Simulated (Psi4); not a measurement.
**A workflow on TaCl3O (SMILES [O]=[Ta]([Cl])([Cl])[Cl])**

We compute a series of 12 runs (PBE-D4/def2-SVP, PBE0-D4/def2-TZVP, PBE-D4/def2-TZVPP, r2SCAN-D4/def2-TZVPP, B3LYP-D4/def2-TZVPP, PBE0-D4/def2-TZVPP, wB97M-V/def2-TZVPP, CCSD(T)/def2-TZVPP, and more) of TaCl3O. 

The results are computed with Psi4 1.11.

### 1 The structure to begin with

TaCl3O has 5 atoms, charge 0, and is taken as a singlet. As SMILES, `[O]=[Ta]([Cl])([Cl])[Cl]`. Geometry: a GFN2-xTB, rattled relaxation, a rough one for these elements and not checked as a minimum. The run starts from this shape.

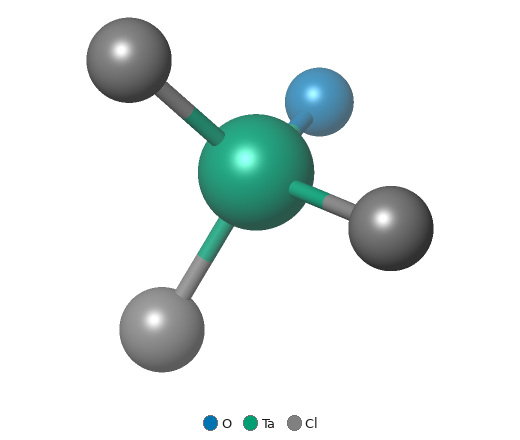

The structure, seen from a chosen angle (oxygen blue, tantalum teal, chlorine grey).

### 2 A geometry optimisation at PBE-D4/def2-SVP (density fitting, core potential) (run 1)

Input file input.in:

```
memory 4400 mb

molecule m {
  O     -0.875176     0.093834     1.632887
  Ta    -0.070534    -0.026756     0.152914
  Cl     1.577809    -1.481233     0.221434
  Cl    -1.377010    -0.639841    -1.467281
  Cl     0.841007     1.946284    -0.456268
  symmetry c1
}

set globals {
  scf_type df
  geom_maxiter 60
  max_force_g_convergence 0.0005
}

optimize('pbe-d4/def2-SVP')
print_variables()
```

On the command line:

```bash
psi4 -i input.in -o input.out -n 2
```

input.out:

```text
Psi4 1.11 release

gradient() will perform analytic gradient computation.

   => Loading Basis Set <=

    Name: DEF2-SVP
    Role: ORBITAL
    Keyword: BASIS

    !!!  WARNING: ECP capability is in beta. Please check occupations closely.  !!!

   => PBE-D4(BJ,EEQ)ATM: Empirical Dispersion <=

        a1 =       0.385750
        a2 =       4.806885
       alp =      16.000000
        s6 =       1.000000
        s8 =       0.959481
        s9 =       1.000000
        ga =       3.000000
        gc =       2.000000
        wf =       6.000000

         ---------------------------------------------------------
                                   SCF
                              RKS Reference
                        2 Threads,   4196 MiB Core
         ---------------------------------------------------------

  ==> Geometry <==

    Molecular point group: c1
    Full point group: C1

    Geometry (in Angstrom), charge = 0, multiplicity = 1:

       Center              X                  Y                   Z               Mass
    ------------   -----------------  -----------------  -----------------  -----------------
         O           -0.907209878521     0.125150217204     1.651882026673    15.994914619570
         TA          -0.102567878521     0.004560217204     0.171909026673   180.947995800000
         CL           1.545775121479    -1.449916782796     0.240429026673    34.968852682000
         CL          -1.409043878521    -0.608524782796    -1.448285973327    34.968852682000
         CL           0.808973121479     1.977600217204    -0.437272973327    34.968852682000

  Running in c1 symmetry.

  Rotational constants: A =      0.05251  B =      0.05098  C =      0.03838 [cm^-1]
  Rotational constants: A =   1574.29161  B =   1528.22807  C =   1150.66400 [MHz]
  Nuclear repulsion =  387.450071675684740

  Charge       = 0
  Multiplicity = 1
  Electrons    = 72
  Nalpha       = 36
  Nbeta        = 36

  ==> Algorithm <==

  SCF Algorithm Type is DF.
  DIIS enabled.
  MOM disabled.
  Fractional occupation disabled.
  Guess Type is SAD.
  Energy threshold   = 1.00e-08
  Density threshold  = 1.00e-08
  Integral threshold = 1.00e-12

  ==> Primary Basis <==

  Basis Set: DEF2-SVP
    Blend: DEF2-SVP
    Number of shells: 42
    Number of basis functions: 100
    Number of Cartesian functions: 109
    Spherical Harmonics?: true
    Max angular momentum: 3

  Core potential: DEF2-SVP
    Number of shells: 4
    Number of ECP primitives: 10
    Number of ECP core electrons: 60
    Max angular momentum: 3

  ==> DFT Potential <==

   => LibXC <=

    Version 7.1.2

   => Composite Functional: PBE-D4BJEEQATM <=

    PBE GGA Exchange-Correlation Functional

    Deriv               =              1
    GGA                 =           TRUE
    Meta                =          FALSE

    Exchange Hybrid     =          FALSE
    MP2 Hybrid          =          FALSE

   => Exchange Functionals <=

    1.0000     XC_GGA_X_PBE

   => Correlation Functionals <=

    1.0000     XC_GGA_C_PBE

   => LibXC Density Thresholds  <==

    XC_GGA_C_PBE:  1.00E-12
    XC_GGA_X_PBE:  1.00E-15

   => Molecular Quadrature <=

    Radial Scheme          =       TREUTLER
    Pruning Scheme         =           NONE
    Nuclear Scheme         =       TREUTLER

    Blocking Scheme        =         OCTREE
    BS radius alpha        =              1
    Pruning alpha          =              1
    Radial Points          =             75
    Spherical Points       =            302
    Total Points           =         107767
    Total Blocks           =            916
    Max Points             =            256
    Max Functions          =             92
    Weights Tolerance      =       1.00E-15

   => Loading Basis Set <=

    Name: (DEF2-SVP AUX)
    Role: JKFIT
    Keyword: DF_BASIS_SCF

  ==> Integral Setup <==

  DFHelper Memory: AOs need 0.056 GiB; user supplied 2.855 GiB.
  SCF_SUBTYPE=INCORE selected. In-core MEM_DF algorithm will be used.
  Using in-core AOs.

  ==> MemDFJK: Density-Fitted J/K Matrices <==

    J tasked:                   Yes
    K tasked:                    No
    wK tasked:                   No
    Memory [MiB]:              2923
    Algorithm:                 Core
    Schwarz Cutoff:           1E-12
    Mask sparsity (%):       3.9200
    Fitting Condition:        1E-10

   => Auxiliary Basis Set <=

  Basis Set: (DEF2-SVP AUX)
    Blend: DEF2-UNIVERSAL-JKFIT
    Number of shells: 184
    Number of basis functions: 688
    Number of Cartesian functions: 899
    Spherical Harmonics?: true
    Max angular momentum: 6

  Cached 100.0% of DFT collocation blocks in 0.218 [GiB].

  Minimum eigenvalue in the overlap matrix is 8.3733234791E-03.
  Reciprocal condition number of the overlap matrix is 2.0544281579E-03.
    Using symmetric orthogonalization.

  ==> Pre-Iterations <==

  SCF Guess: Superposition of Atomic Densities via on-the-fly atomic UHF (no occupation information).

   -------------------------
    Irrep   Nso     Nmo
   -------------------------
     A        100     100
   -------------------------
    Total     100     100
   -------------------------

  ==> Iterations <==

                           Total Energy        Delta E     RMS |[F,P]|

[... 2 lines left out ...]
   @DF-RKS iter   2: -1502.21789501041872    9.25071e+00   3.53991e-02 ADIIS/DIIS
[... 3 lines left out ...]
   @DF-RKS iter   6: -1512.01742403029243   -1.16493e-03   8.04440e-04 ADIIS/DIIS
[... 3 lines left out ...]
   @DF-RKS iter  10: -1512.02017409929454   -2.42764e-06   3.62507e-06 DIIS
[... 3 lines left out ...]
   @DF-RKS iter  14: -1512.02017416706667   -9.09495e-12   9.81058e-09 DIIS
[... 37 lines left out ...]
    Nuclear Repulsion Energy =            387.4500716756847396
[... 3 lines left out ...]
    Empirical Dispersion Energy =          -0.0077063411892538
[... 17 lines left out ...]
 Dipole Y            :          0.4280741           -0.5930308           -0.1649567
[... 130 lines left out ...]
	Measures of convergence in internal coordinates in au.
[... 95 lines left out ...]
    !!!  WARNING: ECP capability is in beta. Please check occupations closely.  !!!
[... 54 lines left out ...]
   @DF-RKS iter   2: -1512.00887813553004    2.28561e-02   2.41229e-03 ADIIS/DIIS
[... 3 lines left out ...]
   @DF-RKS iter   6: -1512.03442736686861   -1.99058e-05   2.56773e-05 DIIS
[... 3 lines left out ...]
   @DF-RKS iter  10: -1512.03443153397779   -3.84489e-10   7.61540e-08 DIIS
[... 14 lines left out ...]
  @DF-RKS Final Energy: -1512.03443153401577
[... 6 lines left out ...]
    DFT Exchange-Correlation Energy =     -99.4249779881810696
[... 17 lines left out ...]
 Dipole X            :        -12.9572662           13.2138486            0.2565825
[... 92 lines left out ...]
	                                 ==> Convergence Check <==
[... 78 lines left out ...]
    Weights Tolerance      =       1.00E-15
[... 40 lines left out ...]
   @DF-RKS iter   2: -1512.01203400074792    2.23037e-02   2.35710e-03 ADIIS/DIIS
[... 3 lines left out ...]
   @DF-RKS iter   6: -1512.03595406041745   -1.02951e-06   6.23432e-06 DIIS
[... 3 lines left out ...]
   @DF-RKS iter  10: -1512.03595431180497   -2.50111e-12   7.94833e-09 DIIS
[... 17 lines left out ...]
    Nuclear Repulsion Energy =            371.2593226374992810
[... 3 lines left out ...]
    Empirical Dispersion Energy =          -0.0072797387346811
[... 17 lines left out ...]
 Dipole Y            :          1.6804727           -1.7066494           -0.0261766
[... 93 lines left out ...]
	Measures of convergence in internal coordinates in au.
[... 107 lines left out ...]
                           Total Energy        Delta E     RMS |[F,P]|
[... 4 lines left out ...]
   @DF-RKS iter   3: -1512.03669907737049   -5.01794e-03   1.12158e-04 ADIIS/DIIS
[... 3 lines left out ...]
   @DF-RKS iter   7: -1512.03676967553770   -4.07051e-08   4.44085e-07 DIIS
[... 3 lines left out ...]
  Energy and wave function converged.
[... 17 lines left out ...]
    One-Electron Energy =               -2843.3932877064808054
[... 3 lines left out ...]
    VV10 Nonlocal Energy =                  0.0000000000000000
[... 17 lines left out ...]
 Dipole Z            :         19.5575260          -20.0222083           -0.4646822
[... 97 lines left out ...]
	   Step    Total Energy     Delta E     Max Force     RMS Force      Max Disp      RMS Disp
[... 110 lines left out ...]
   @DF-RKS iter   0: -1512.03767569929096   -1.51204e+03   2.11309e-03
[... 3 lines left out ...]
   @DF-RKS iter   4: -1512.03723657444175   -2.56188e-05   2.58929e-05 DIIS
[... 3 lines left out ...]
   @DF-RKS iter   8: -1512.03724061659545   -6.24368e-10   4.92965e-08 DIIS
[... 9 lines left out ...]
    Final Occupation by Irrep:
[... 11 lines left out ...]
    Two-Electron Energy =                1059.8124709300982431
[... 3 lines left out ...]
    Total Energy =                      -1512.0372406166075052
[... 59 lines left out ...]
    Weights Tolerance      =       1.00E-15
[... 56 lines left out ...]
	  Convergence Criteria              o    5.00e-04 *             o             o             o
[... 103 lines left out ...]
   @DF-RKS iter   1: -1512.03725942779874   -2.11642e-04   3.17443e-05 DIIS
[... 3 lines left out ...]
   @DF-RKS iter   5: -1512.03726540118237   -1.19534e-07   1.84646e-06 DIIS
[... 3 lines left out ...]
  Energy and wave function converged.
[... 37 lines left out ...]
    One-Electron Energy =               -2843.0878640631258349
[... 3 lines left out ...]
    VV10 Nonlocal Energy =                  0.0000000000000000
[... 17 lines left out ...]
 Dipole Z            :         16.0587065          -16.5905840           -0.5318775
[... 33 lines left out ...]
    Blocking Scheme        =         OCTREE
    BS radius alpha        =              1
    Pruning alpha          =              1
    Radial Points          =             75
    Spherical Points       =            302
    Total Points           =         107826
    Total Blocks           =            920
    Max Points             =            256
    Max Functions          =             92
    Weights Tolerance      =       1.00E-15

  -Total Gradient:
     Atom            X                  Y                   Z
    ------   -----------------  -----------------  -----------------
       1       -0.000116289850    -0.000053641379     0.000026560665
       2        0.000086902675    -0.000142747927     0.000192202722
       3        0.000193327518     0.000295649732    -0.000142395490
       4        0.000045343570     0.000259203981    -0.000123783012
       5        0.000245989042     0.000238393110    -0.000273323454

	total time  =          1 seconds =       0.02 minutes

    			-----------------------------------------

    			 OPTKING 3.0: for geometry optimizations

    			        with contributions from

    			-----------------------------------------

	                            ===> Fragment 1 <==

	 Z (Atomic Numbers)          Masses                          Geom
	       8.000000            15.994915         -1.69975649  0.22822783  3.07367482
	      73.000000            180.947996        -0.12702424  0.01656124  0.23049327
	      17.000000            34.968853          3.02504291 -2.93890500  0.75576042
	      17.000000            34.968853         -3.06482374 -1.22530014 -2.73234858
	      17.000000            34.968853          1.47455027  3.97411575 -0.62202332

	 - Coordinate -           - BOHR/RAD -       - ANG/DEG -
	 R(1,2)           =         3.256067           1.723036
	 R(2,3)           =         4.352725           2.303363
	 R(2,4)           =         4.353311           2.303673
[... 18 lines of this table left out ...]
	 O(5,2,3,4)       =         0.835444          47.867418

	        --- Internal Coordinate Step in ANG or DEG, aJ/ANG or AJ/DEG ---
	-------------------------------------------------------------------------------
	           Coordinate      Previous         Force          Change          New
	           ----------      --------        ------          ------        ------
	               R(1,2)       1.72304       -0.00139       -0.00030       1.72274
	               R(2,3)       2.30336        0.00046        0.00027       2.30364
	               R(2,4)       2.30367       -0.00026       -0.00017       2.30350
[... 18 lines of this table left out ...]
	           O(5,2,3,4)      47.86742       -0.00002       -0.37570      47.49172
	-------------------------------------------------------------------------------

	                                 ==> Convergence Check <==

	Measures of convergence in internal coordinates in au.

	Criteria marked as inactive (o), active & met (*), and active & unmet ( ).

	----------------------------------------------------------------------------------------------
	   Step    Total Energy     Delta E     Max Force     RMS Force      Max Disp      RMS Disp
	----------------------------------------------------------------------------------------------
	  Convergence Criteria              o    5.00e-04 *             o             o             o
	----------------------------------------------------------------------------------------------
	     6   -1512.03726542   -2.48e-05 o    3.22e-04 *    1.57e-04 o    6.56e-03 o    2.91e-03 o  ~
	----------------------------------------------------------------------------------------------

Next Geometry in Ang
	Fragment 1 (Ang)

	    O  -0.8967382951   0.1224650719   1.6242847768
	   Ta  -0.0660172969   0.0089933717   0.1193429328
	   Cl   1.5994403092  -1.5573796037   0.4012455663
	   Cl  -1.6226958353  -0.6501379269  -1.4454020219
	   Cl   0.7785676785   2.1050049076  -0.3261067725

    Final optimized geometry and variables:
    Molecular point group: c1
    Full point group: C1

    Geometry (in Angstrom), charge = 0, multiplicity = 1:

    O           -0.899472399917     0.120772965035     1.626518666613
    TA          -0.067218332125     0.008763831557     0.121971786584
    CL           1.600783771071    -1.555201552653     0.399931193092
    CL          -1.621834877703    -0.648400910899    -1.445896597918
    CL           0.780298399067     2.103011487583    -0.329160566949

  Variable Map:
  ----------------------------------------------------------------------------
  "CURRENT ENERGY"                                 =>   -1512.037265421949
  "CURRENT REFERENCE ENERGY"                       =>   -1512.037265421949
  "DD SOLVATION ENERGY"                            =>       0.000000000000
  "DFT FUNCTIONAL TOTAL ENERGY"                    =>   -1512.030025028218
  "DFT TOTAL ENERGY"                               =>   -1512.037265421949
  "DFT VV10 ENERGY"                                =>       0.000000000000
  "DFT XC ENERGY"                                  =>     -99.449948360945
  "DISPERSION CORRECTION ENERGY"                   =>      -0.007240393731
  "GRID ELECTRONS ALPHA"                           =>      36.000003658183
  "GRID ELECTRONS BETA"                            =>      36.000003658183
  "GRID ELECTRONS TOTAL"                           =>      72.000007316366
  "NUCLEAR REPULSION ENERGY"                       =>     370.754226203532
  "ONE-ELECTRON ENERGY"                            =>   -2843.087864063126
  "OPTIMIZATION ITERATIONS"                        =>       6.000000000000
  "PBE-D4(BJ,EEQ)ATM DISPERSION CORRECTION ENERGY" =>      -0.007240393731
  "PCM POLARIZATION ENERGY"                        =>       0.000000000000
  "PE ENERGY"                                      =>       0.000000000000
  "SCF ITERATION ENERGY"                           =>   -1512.037265421949
  "SCF ITERATIONS"                                 =>       8.000000000000
  "SCF TOTAL ENERGY"                               =>   -1512.037265421949
  "TWO-ELECTRON ENERGY"                            =>    1059.753561192321
  "XC GRID RADIAL POINTS"                          =>      75.000000000000
  "XC GRID SPHERICAL POINTS"                       =>     302.000000000000
  "XC GRID TOTAL POINTS"                           =>  107826.000000000000

  Array Variable Map:
  ----------------------------------------------------------------------------
  "-D GRADIENT"                                    =>      -0.000237985482 ... -0.000078453972 5 by 3
  "CURRENT DIPOLE"                                 =>       0.295003615552 ... -0.531877539467 1 by 3
  "CURRENT GRADIENT"                               =>      -0.000116289850 ... -0.000273323454 5 by 3
  "DFT TOTAL GRADIENT"                             =>      -0.000116289850 ... -0.000273323454 5 by 3
  "DISPERSION CORRECTION GRADIENT"                 =>      -0.000237985482 ... -0.000078453972 5 by 3
  "PBE-D4(BJ,EEQ)ATM DISPERSION CORRECTION GRADIENT" =>      -0.000237985482 ... -0.000078453972 5 by 3
  "SCF DIPOLE"                                     =>       0.295003615552 ... -0.531877539467 1 by 3
  "SCF TOTAL ENERGIES"                             =>   -1512.037047785582 ... -1512.037265421949 1 by 9
  "SCF TOTAL GRADIENT"                             =>      -0.000116289850 ... -0.000273323454 5 by 3

    Psi4 run time: 0:00:19.84

[set-up sections that repeat, and orbital energies of the middle runs, are left out above]
```

The script printed:

```text
Optimizer: Optimization complete!
```

Run time: 21 s. Hardware: 2 threads of Intel Xeon 6975P-C (Granite Rapids), shared host; peak memory 0.6 GiB.

The path in brief:

```csv
step,energy from the first frame kept (eV),largest force (eV/Å)
0,0.0000,3.1951
1,-0.3880,1.3856
2,-0.4294,0.5802
3,-0.4516,0.6308
4,-0.4644,0.1419
5,-0.4651,0.0225
```

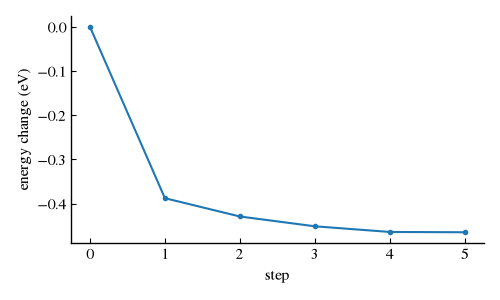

Energy along the run.

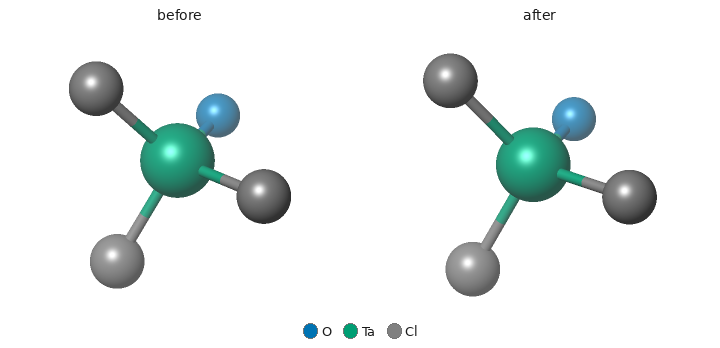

Before and after, at one scale.

After the run. Bond lengths: O1–Ta2 1.723 Å, Ta2–Cl3 2.303 Å, Ta2–Cl4 2.304 Å, Ta2–Cl5 2.304 Å. Angles: O1–Ta2–Cl3 106.8°, O1–Ta2–Cl4 106.7°, O1–Ta2–Cl5 106.8°, Cl3–Ta2–Cl4 112.2°, Cl3–Ta2–Cl5 112.0°, Cl4–Ta2–Cl5 112.0°.

[end of part 1 of 3]
